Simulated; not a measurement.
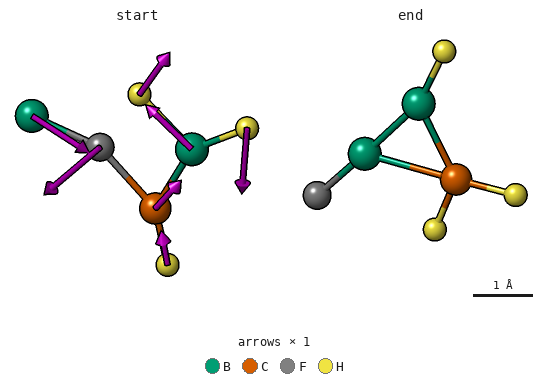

The structure of CH3B2F before (left) and after (right) a relaxation, at one scale. The purple arrows give the displacements, at their true length.

Style: ball-and-stick. Shown at a tilt.



Theory: RKS PBE-D4/def2-SVP. (force threshold 0.03 eV/Å; at most 250 steps)

Describe what moved and what it gained.

After 38 accepted moves (41 points after the start) the energy has fallen by 283.0 kcal/mol. Largest force component: 15 eV/Å at the start, 0.028 eV/Å at the end. The line search rejected the trial steps at points 11, 19, 35 of the run, counted from 0. The largest move after the best rigid fit is that of the F atom, 1.55 Å. Largest moves by element: F 1.55 Å, H 1.32 Å, B 1.21 Å, C 0.82 Å. Some distances before and after: B–B 2.971 → 1.534 Å, C–H 2.533 → 1.108 Å, C–F 1.425 → 2.698 Å, B–F 1.725 → 2.850 Å. New bonds form: B–B (2.97 → 1.53 Å), C–H (2.53 → 1.11 Å). Bonds break: B–H (1.19 → 2.30 Å), C–F (1.42 → 2.70 Å). Bond angles that change, for instance: C–B–H 104.1° → 129.4°, B–C–H 139.7° → 132.0°.

Run time: the run behind this (7 atoms in its input) took 26 s of wall time on 2 threads of Intel Xeon 6975P-C. The command was `dft run in.yaml --threads 2 --pin off --events-out ev --progress --plain --max-ram 4352MiB`. The host was shared, and the program was a development build.
